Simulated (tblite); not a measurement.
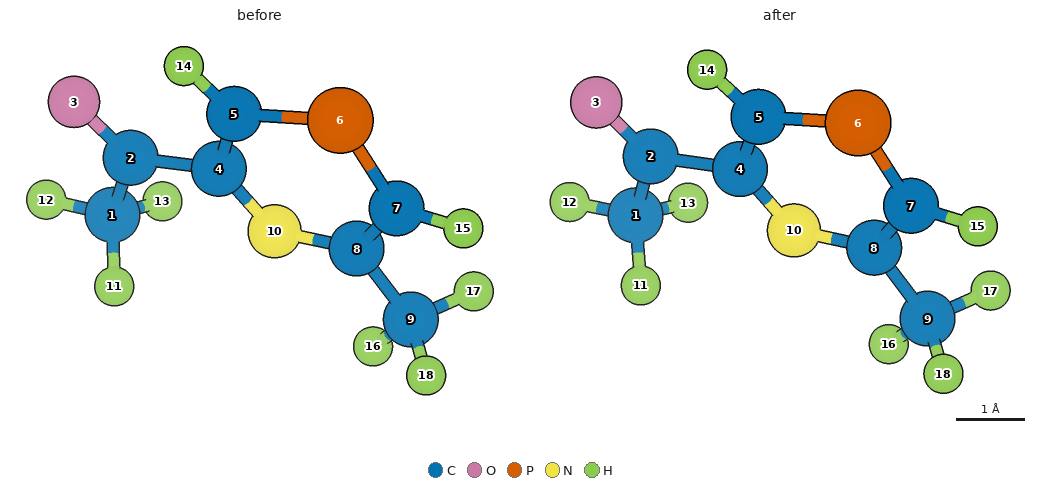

The structure of C$_{7}$H$_{8}$NOP before (left) and after (right) a relaxation, at one scale.

Style: ball-and-stick. Shown from a free direction.

These are results of GFN2-xTB geometry optimisation, gas phase in tblite 0.8.0, not measurements. 

Question: Describe what moved and what it gained.

Answer: The largest move after the best rigid fit is that of H11, 0.11 Å. By element the largest moves are H 0.11 Å, C 0.09 Å, P 0.08 Å, O 0.04 Å, N 0.02 Å. Among the contacts that change: C5–P6 1.845 → 1.734 Å, C2–O3 1.250 → 1.209 Å, C8–N10 1.352 → 1.321 Å, C4–N10 1.358 → 1.329 Å. Among the angles between lasting bonds that change: C4–C5–H14 120.7° → 117.1°, C8–C7–H15 121.1° → 117.7°, C1–C2–C4 118.2° → 114.9°. The energy falls by 11.1 kcal/mol in 43 geometry steps.
